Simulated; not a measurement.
## Nudged elastic band, with input and output: CH$_{5}$FOSi (part 1 of 2)

The run: nudged elastic band of CH$_{5}$FOSi. Method and program: RKS PBE0/6-31G*.

The run did not end well. It belongs to a series of runs on one base structure; here: band between the two ends.

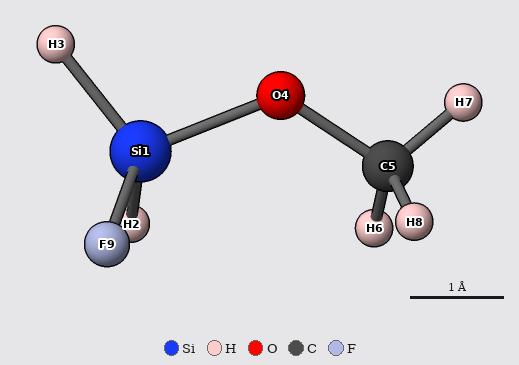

Fig. 1: The input geometry (ball-and-stick view, seen at a tilt; atoms are numbered from 1 in the order of the input). Bond lengths as drawn: C–H 1.09 to 1.10 Å, C–O 1.41 Å, F–Si 1.61 Å, H–Si 1.48 to 1.49 Å and O–Si 1.64 Å.

### What the run reported

```json
{"quantity": "outcome", "value": "not converged"}
{"quantity": "barrier, forward (band not converged)", "value": "1.754 eV"}
{"quantity": "barrier, backward", "value": "0.187 eV"}
{"quantity": "hardware", "value": "1 thread of Arm Neoverse V1, 24 GiB of memory available, shared host"}
{"quantity": "wall time", "value": "19 min"}
{"quantity": "peak memory", "value": "0.17 GiB"}
```

### Diagnosis

The run did not converge: “NEB band did not converge after 60 iterations: max|band force component| = 8.37e-1 eV/Å (threshold 5.0e-2); raise `neb.max_iterations` in a new run, which can start from the last band evaluated (`neb.initial_path`, with `crystal.atoms` and `neb.final_atoms` set to its first and last images), add images, or start from endpoints closer to local minima …” Its last values are not results.

### The input
```yaml
crystal:
  periodic: [false, false, false]
  atoms:
    - { symbol: Si, position_ang: [0.135818, 0.017698, 0.0035] }
    - { symbol: H, position_ang: [-0.448746, -0.084276, 1.367839] }
    - { symbol: H, position_ang: [1.57633, 0.349378, -0.006589] }
    - { symbol: O, position_ang: [-0.618095, 1.208706, -0.833002] }
    - { symbol: C, position_ang: [-2.021455, 1.382732, -0.818352] }
    - { symbol: H, position_ang: [-2.448031, 1.171115, 0.172033] }
    - { symbol: H, position_ang: [-2.239548, 2.422704, -1.075874] }
    - { symbol: H, position_ang: [-2.502177, 0.729925, -1.556207] }
    - { symbol: F, position_ang: [-0.061698, -1.417083, -0.694748] }
basis:
  gaussian: { orbitals: "6-31G*" }
hamiltonian:
  xc: pbe0
neb:
  order_check: false
  images: 7
  f_tol: 0.05
  max_iterations: 60
  final_atoms:
    - { symbol: Si, position_ang: [-0.08578652, -0.47384828, -1.82427624] }
    - { symbol: H, position_ang: [0.74269886, 0.24239175, 1.52079129] }
    - { symbol: H, position_ang: [1.08101137, 0.70116689, 2.00006952] }
    - { symbol: O, position_ang: [-1.12040726, 0.804719, -1.88170305] }
    - { symbol: C, position_ang: [-2.03658126, 1.29017634, -0.91337654] }
    - { symbol: H, position_ang: [-2.05220405, 0.65856539, -0.02047392] }
    - { symbol: H, position_ang: [-1.74883855, 2.30816833, -0.63307608] }
    - { symbol: H, position_ang: [-3.03587649, 1.31786674, -1.35850413] }
    - { symbol: F, position_ang: [-0.3716181, -1.06830715, -0.33085084] }
  initial_path:
    images:
      - { positions_ang: [[0.135818, 0.017698, 0.0035], [-0.448746, -0.084276, 1.367839], [1.57633, 0.349378, -0.006589], [-0.618095, 1.208706, -0.833002], [-2.021455, 1.382732, -0.818352], [-2.448031, 1.171115, 0.172033], [-2.239548, 2.422704, -1.075874], [-2.502177, 0.729925, -1.556207], [-0.061698, -1.417083, -0.694748]] }
      - { positions_ang: [[0.10446808, 0.01634239, 0.0011543], [-0.07811232, -0.05268597, 1.35106874], [1.58273701, 0.26951739, 0.11152017], [-0.66323834, 1.24862452, -0.76870247], [-2.05758664, 1.38716156, -0.85314136], [-2.52781763, 1.08186072, 0.07113262], [-2.31039475, 2.42988253, -1.04916546], [-2.44621588, 0.78767021, -1.65979947], [-0.23144153, -1.38747435, -0.64546707]] }
      - { positions_ang: [[0.07311817, 0.01498678, -0.00119139], [0.29252136, -0.02109593, 1.33429848], [1.58914402, 0.18965677, 0.22962934], [-0.70838168, 1.28854305, -0.70440295], [-2.09371829, 1.39159112, -0.88793072], [-2.60760427, 0.99260645, -0.02976775], [-2.3812415, 2.43706105, -1.02245691], [-2.39025476, 0.84541541, -1.76339195], [-0.40118505, -1.3578657, -0.59618614]] }
      - { positions_ang: [[0.04176825, 0.01363117, -0.00353709], [0.66315504, 0.0104941, 1.31752822], [1.59555103, 0.10979616, 0.3477385], [-0.75352502, 1.32846157, -0.64010342], [-2.12984993, 1.39602068, -0.92272009], [-2.6873909, 0.90335217, -0.13066813], [-2.45208825, 2.44423958, -0.99574837], [-2.33429364, 0.90316062, -1.86698442], [-0.57092858, -1.32825705, -0.54690521]] }
      - { positions_ang: [[0.01041834, 0.01227557, -0.00588278], [1.03378872, 0.04208413, 1.30075796], [1.60195803, 0.02993554, 0.46584767], [-0.79866836, 1.3683801, -0.57580389], [-2.16598158, 1.40045024, -0.95750945], [-2.76717753, 0.81409789, -0.2315685], [-2.522935, 2.45141811, -0.96903983], [-2.27833251, 0.96090583, -1.97057689], [-0.7406721, -1.29864841, -0.49762429]] }
      - { positions_ang: [[-0.01363288, -0.1092554, -0.46048115], [0.96101626, 0.09216104, 1.35576629], [1.47172137, 0.19774338, 0.84940313], [-0.87910308, 1.22746482, -0.90227868], [-2.1336315, 1.37288176, -0.94647622], [-2.58843416, 0.77521477, -0.17879486], [-2.32941089, 2.41560566, -0.88504889], [-2.46771851, 1.05014606, -1.8175587], [-0.6484086, -1.24106309, -0.45593092]] }
      - { positions_ang: [[-0.03768409, -0.23078636, -0.91507951], [0.88824379, 0.14223794, 1.41077462], [1.3414847, 0.36555122, 1.2329586], [-0.95953781, 1.08654955, -1.22875347], [-2.10128142, 1.34531329, -0.93544299], [-2.40969079, 0.73633164, -0.12602121], [-2.13588678, 2.37979322, -0.80105796], [-2.6571045, 1.13938628, -1.66454051], [-0.5561451, -1.18347778, -0.41423756]] }
      - { positions_ang: [[-0.06173531, -0.35231732, -1.36967788], [0.81547132, 0.19231485, 1.46578295], [1.21124804, 0.53335905, 1.61651406], [-1.03997253, 0.94563427, -1.55522826], [-2.06893134, 1.31774481, -0.92440976], [-2.23094742, 0.69744852, -0.07324757], [-1.94236266, 2.34398078, -0.71706702], [-2.8464905, 1.22862651, -1.51152232], [-0.4638816, -1.12589247, -0.3725442]] }
      - { positions_ang: [[-0.08578652, -0.47384828, -1.82427624], [0.74269886, 0.24239175, 1.52079129], [1.08101137, 0.70116689, 2.00006952], [-1.12040726, 0.804719, -1.88170305], [-2.03658126, 1.29017634, -0.91337654], [-2.05220405, 0.65856539, -0.02047392], [-1.74883855, 2.30816833, -0.63307608], [-3.03587649, 1.31786674, -1.35850413], [-0.3716181, -1.06830715, -0.33085084]] }
```

Command:
```bash
dft run input.yaml --threads 1 --pin off --max-ram 2048MiB --backend cpu --events-out ev --progress --plain --runs-dir out
```

### The program's output
```
Engine: dft, aarch64-unknown-linux-gnu
Functional definition: PBE0
  parameter a = 0.25
  parameter kappa = 0.804
  parameter beta = 0.06672455060314922
  exchange = (1 - a)*pbe_x(kappa = kappa, mu = beta*pi^2/3) + a*exact_x
  correlation = pbe_c(beta = beta)
782 factors; integrals over basis functions are off by at most 6.3e-4 eV
mean field evaluation 1: about -13748.3030 eV, gradient 4.7e1 eV
mean field evaluation 2: about -13743.7255 eV, gradient 7.0e1 eV
mean field evaluation 4: about -13752.1983 eV, gradient 2.8e0 eV
mean field evaluation 8: about -13752.2314 eV, gradient 2.1e-1 eV
mean field evaluation 16: about -13752.2315 eV, gradient 1.6e-5 eV
mean field -13752.23146508 eV, -505.3851847446 hartree, gradient 1.6e-5 eV, S^2 0.000000; 0 other end points of the search recorded, 0 dependent functions left out
the calculation of the forces begins
reference -13752.23148864 eV, -505.3851856103 hartree; 21, 21 occupied and 53, 53 virtual orbitals, 782 factors
782 factors; integrals over basis functions are off by at most 9.2e-4 eV
mean field -13750.66366451 eV, -505.3275691361 hartree, gradient 1.2e-5 eV, S^2 0.000000; 0 other end points of the search recorded, 0 dependent functions left out
[... from here on the field's lines of each further geometry are left out, up to the last ...]
NEB iter   1: max|band force component| = 4.053e1 eV/Å  barrier→ = 12.7263 eV  barrier← = 11.1585 eV  Δτ_max = 0.2000 Å  (222 SCF iters)
NEB iter   2: max|band force component| = 1.086e1 eV/Å  barrier→ = 5.0616 eV  barrier← = 3.4938 eV  Δτ_max = 0.2000 Å  (213 SCF iters)
NEB iter   3: max|band force component| = 5.522e0 eV/Å  barrier→ = 4.1492 eV  barrier← = 2.5814 eV  Δτ_max = 0.1943 Å  (194 SCF iters)
NEB iter   4: max|band force component| = 1.955e0 eV/Å  barrier→ = 3.7857 eV  barrier← = 2.2179 eV  Δτ_max = 0.1917 Å  (193 SCF iters)
NEB iter   5: max|band force component| = 2.080e0 eV/Å  barrier→ = 3.0180 eV  barrier← = 1.4502 eV  Δτ_max = 0.1001 Å  (187 SCF iters)
NEB iter   6: max|band force component| = 1.705e0 eV/Å  barrier→ = 2.6809 eV  barrier← = 1.1131 eV  Δτ_max = 0.1000 Å  (182 SCF iters)
NEB iter   7: max|band force component| = 1.022e0 eV/Å  barrier→ = 2.5711 eV  barrier← = 1.0033 eV  Δτ_max = 0.1958 Å  (183 SCF iters)
NEB iter   8: max|band force component| = 7.223e-1 eV/Å  barrier→ = 2.3333 eV  barrier← = 0.7655 eV  Δτ_max = 0.1987 Å  (183 SCF iters)
NEB iter   9: max|band force component| = 2.916e0 eV/Å  barrier→ = 2.3923 eV  barrier← = 0.8245 eV  Δτ_max = 0.1009 Å  (190 SCF iters)
NEB iter  10: max|band force component| = 1.741e0 eV/Å  barrier→ = 2.1730 eV  barrier← = 0.6052 eV  Δτ_max = 0.2000 Å  (181 SCF iters)
NEB iter  11: max|band force component| = 9.307e-1 eV/Å  barrier→ = 2.1359 eV  barrier← = 0.5681 eV  Δτ_max = 0.1993 Å  (186 SCF iters)
NEB iter  12: max|band force component| = 9.327e-1 eV/Å  barrier→ = 2.0137 eV  barrier← = 0.4459 eV  Δτ_max = 0.1987 Å  (187 SCF iters)
NEB iter  13: max|band force component| = 9.145e-1 eV/Å  barrier→ = 1.9607 eV  barrier← = 0.3929 eV  Δτ_max = 0.1023 Å  (184 SCF iters)
NEB iter  14: max|band force component| = 7.041e-1 eV/Å  barrier→ = 1.9046 eV  barrier← = 0.3368 eV  Δτ_max = 0.1015 Å  (183 SCF iters)
NEB iter  15: max|band force component| = 3.517e-1 eV/Å  barrier→ = 1.9083 eV  barrier← = 0.3405 eV  CI = image 5  Δτ_max = 0.2000 Å  (176 SCF iters)
NEB iter  16: max|band force component| = 6.362e-1 eV/Å  barrier→ = 1.8816 eV  barrier← = 0.3138 eV  CI = image 5  Δτ_max = 0.1004 Å  (183 SCF iters)
NEB iter  17: max|band force component| = 4.490e-1 eV/Å  barrier→ = 1.8792 eV  barrier← = 0.3114 eV  CI = image 5  Δτ_max = 0.1004 Å  (171 SCF iters)
NEB iter  18: max|band force component| = 2.562e-1 eV/Å  barrier→ = 1.9033 eV  barrier← = 0.3355 eV  CI = image 5  Δτ_max = 0.1984 Å  (176 SCF iters)
NEB iter  19: max|band force component| = 2.853e-1 eV/Å  barrier→ = 1.9086 eV  barrier← = 0.3408 eV  CI = image 5  Δτ_max = 0.0998 Å  (187 SCF iters)
NEB iter  20: max|band force component| = 2.883e0 eV/Å  barrier→ = 1.9923 eV  barrier← = 0.4245 eV  CI = image 3  Δτ_max = 0.1013 Å  (181 SCF iters)
NEB iter  21: max|band force component| = 5.528e-1 eV/Å  barrier→ = 1.9045 eV  barrier← = 0.3367 eV  CI = image 5  Δτ_max = 0.1971 Å  (180 SCF iters)
NEB iter  22: max|band force component| = 3.294e0 eV/Å  barrier→ = 2.2056 eV  barrier← = 0.6378 eV  CI = image 3  Δτ_max = 0.2000 Å  (189 SCF iters)
NEB iter  23: max|band force component| = 1.041e0 eV/Å  barrier→ = 1.8814 eV  barrier← = 0.3136 eV  CI = image 5  Δτ_max = 0.2000 Å  (191 SCF iters)
NEB iter  24: max|band force component| = 3.425e0 eV/Å  barrier→ = 2.5304 eV  barrier← = 0.9626 eV  CI = image 3  Δτ_max = 0.2000 Å  (182 SCF iters)
NEB iter  25: max|band force component| = 2.643e0 eV/Å  barrier→ = 1.9213 eV  barrier← = 0.3535 eV  CI = image 3  Δτ_max = 0.1994 Å  (189 SCF iters)
NEB iter  26: max|band force component| = 1.314e0 eV/Å  barrier→ = 1.8255 eV  barrier← = 0.2577 eV  CI = image 5  Δτ_max = 0.1979 Å  (180 SCF iters)
NEB iter  27: max|band force component| = 3.189e0 eV/Å  barrier→ = 2.0534 eV  barrier← = 0.4856 eV  CI = image 3  Δτ_max = 0.2000 Å  (180 SCF iters)
NEB iter  28: max|band force component| = 1.275e0 eV/Å  barrier→ = 1.8107 eV  barrier← = 0.2429 eV  CI = image 5  Δτ_max = 0.1981 Å  (188 SCF iters)
NEB iter  29: max|band force component| = 7.696e-1 eV/Å  barrier→ = 1.8223 eV  barrier← = 0.2545 eV  CI = image 5  Δτ_max = 0.1994 Å  (185 SCF iters)
NEB iter  30: max|band force component| = 3.278e0 eV/Å  barrier→ = 2.2977 eV  barrier← = 0.7299 eV  CI = image 3  Δτ_max = 0.2000 Å  (180 SCF iters)
NEB iter  31: max|band force component| = 1.072e0 eV/Å  barrier→ = 1.8029 eV  barrier← = 0.2351 eV  CI = image 5  Δτ_max = 0.1977 Å  (187 SCF iters)
NEB iter  32: max|band force component| = 3.346e0 eV/Å  barrier→ = 2.1972 eV  barrier← = 0.6294 eV  CI = image 3  Δτ_max = 0.2000 Å  (176 SCF iters)
NEB iter  33: max|band force component| = 3.011e0 eV/Å  barrier→ = 1.8602 eV  barrier← = 0.2924 eV  CI = image 3  Δτ_max = 0.1999 Å  (188 SCF iters)
NEB iter  34: max|band force component| = 1.254e0 eV/Å  barrier→ = 1.7931 eV  barrier← = 0.2253 eV  CI = image 5  Δτ_max = 0.1966 Å  (193 SCF iters)
NEB iter  35: max|band force component| = 7.065e-1 eV/Å  barrier→ = 1.7425 eV  barrier← = 0.1747 eV  CI = image 5  Δτ_max = 0.1998 Å  (188 SCF iters)
NEB iter  36: max|band force component| = 9.136e-1 eV/Å  barrier→ = 1.7592 eV  barrier← = 0.1914 eV  CI = image 5  Δτ_max = 0.1992 Å  (193 SCF iters)
NEB iter  37: max|band force component| = 3.196e0 eV/Å  barrier→ = 2.2473 eV  barrier← = 0.6795 eV  CI = image 3  Δτ_max = 0.2000 Å  (185 SCF iters)
NEB iter  38: max|band force component| = 2.781e0 eV/Å  barrier→ = 1.7922 eV  barrier← = 0.2244 eV  CI = image 3  Δτ_max = 0.1995 Å  (181 SCF iters)
NEB iter  39: max|band force component| = 1.467e0 eV/Å  barrier→ = 1.7545 eV  barrier← = 0.1867 eV  CI = image 5  Δτ_max = 0.1986 Å  (181 SCF iters)
NEB iter  40: max|band force component| = 1.395e0 eV/Å  barrier→ = 1.6898 eV  barrier← = 0.1220 eV  CI = image 5  Δτ_max = 0.2000 Å  (182 SCF iters)
NEB iter  41: max|band force component| = 1.300e0 eV/Å  barrier→ = 1.6847 eV  barrier← = 0.1169 eV  CI = image 5  Δτ_max = 0.1980 Å  (187 SCF iters)
NEB iter  42: max|band force component| = 1.562e0 eV/Å  barrier→ = 1.6947 eV  barrier← = 0.1269 eV  CI = image 5  Δτ_max = 0.1976 Å  (181 SCF iters)
NEB iter  43: max|band force component| = 3.281e0 eV/Å  barrier→ = 2.1839 eV  barrier← = 0.6161 eV  CI = image 3  Δτ_max = 0.2000 Å  (184 SCF iters)
NEB iter  44: max|band force component| = 2.575e0 eV/Å  barrier→ = 1.7524 eV  barrier← = 0.1846 eV  CI = image 5  Δτ_max = 0.1960 Å  (182 SCF iters)
NEB iter  45: max|band force component| = 3.165e0 eV/Å  barrier→ = 1.7909 eV  barrier← = 0.2231 eV  CI = image 3  Δτ_max = 0.1998 Å  (185 SCF iters)
NEB iter  46: max|band force component| = 1.992e0 eV/Å  barrier→ = 1.7887 eV  barrier← = 0.2209 eV  CI = image 5  Δτ_max = 0.1854 Å  (188 SCF iters)
NEB iter  47: max|band force component| = 1.466e0 eV/Å  barrier→ = 1.7350 eV  barrier← = 0.1672 eV  CI = image 5  Δτ_max = 0.2000 Å  (185 SCF iters)
NEB iter  48: max|band force component| = 3.171e0 eV/Å  barrier→ = 1.9610 eV  barrier← = 0.3932 eV  CI = image 3  Δτ_max = 0.2000 Å  (184 SCF iters)
NEB iter  49: max|band force component| = 1.104e0 eV/Å  barrier→ = 1.8428 eV  barrier← = 0.2750 eV  CI = image 5  Δτ_max = 0.1999 Å  (183 SCF iters)
NEB iter  50: max|band force component| = 3.232e0 eV/Å  barrier→ = 2.2293 eV  barrier← = 0.6615 eV  CI = image 3  Δτ_max = 0.2000 Å  (179 SCF iters)
NEB iter  51: max|band force component| = 1.134e0 eV/Å  barrier→ = 1.8160 eV  barrier← = 0.2482 eV  CI = image 5  Δτ_max = 0.2000 Å  (182 SCF iters)
NEB iter  52: max|band force component| = 6.942e-1 eV/Å  barrier→ = 1.8320 eV  barrier← = 0.2642 eV  CI = image 5  Δτ_max = 0.2000 Å  (184 SCF iters)
NEB iter  53: max|band force component| = 6.105e-1 eV/Å  barrier→ = 1.8340 eV  barrier← = 0.2662 eV  CI = image 5  Δτ_max = 0.2000 Å  (182 SCF iters)
NEB iter  54: max|band force component| = 7.665e-1 eV/Å  barrier→ = 1.8365 eV  barrier← = 0.2687 eV  CI = image 5  Δτ_max = 0.1011 Å  (183 SCF iters)
NEB iter  55: max|band force component| = 7.805e-1 eV/Å  barrier→ = 1.8308 eV  barrier← = 0.2629 eV  CI = image 5  Δτ_max = 0.2000 Å  (178 SCF iters)
NEB iter  56: max|band force component| = 8.250e-1 eV/Å  barrier→ = 1.8301 eV  barrier← = 0.2623 eV  CI = image 5  Δτ_max = 0.1996 Å  (188 SCF iters)
NEB iter  57: max|band force component| = 8.829e-1 eV/Å  barrier→ = 1.8267 eV  barrier← = 0.2589 eV  CI = image 5  Δτ_max = 0.1996 Å  (186 SCF iters)
NEB iter  58: max|band force component| = 9.220e-1 eV/Å  barrier→ = 1.8176 eV  barrier← = 0.2498 eV  CI = image 5  Δτ_max = 0.1995 Å  (186 SCF iters)
NEB iter  59: max|band force component| = 8.942e-1 eV/Å  barrier→ = 1.8008 eV  barrier← = 0.2330 eV  CI = image 5  Δτ_max = 0.2000 Å  (190 SCF iters)
the calculation of the forces begins
reference -13750.63552474 eV, -505.3265350187 hartree; 21, 21 occupied and 53, 53 virtual orbitals, 782 factors
these checks for a lower state are left out or cut short: starts, cluster_reference, orbital_swaps, neighbouring_geometries, increment
783 factors; integrals over basis functions are off by at most 9.1e-4 eV
mean field -13750.65786659 eV, -505.3273560664 hartree, gradient 2.2e-5 eV, S^2 0.000000; 0 other end points of the search recorded, 0 dependent functions left out
the calculation of the forces begins
reference -13750.65788861 eV, -505.3273568757 hartree; 21, 21 occupied and 53, 53 virtual orbitals, 783 factors
NEB iter  60: max|band force component| = 8.368e-1 eV/Å  barrier→ = 1.7544 eV  barrier← = 0.1866 eV  CI = image 5  Δτ_max = 0.1988 Å  (190 SCF iters)
```
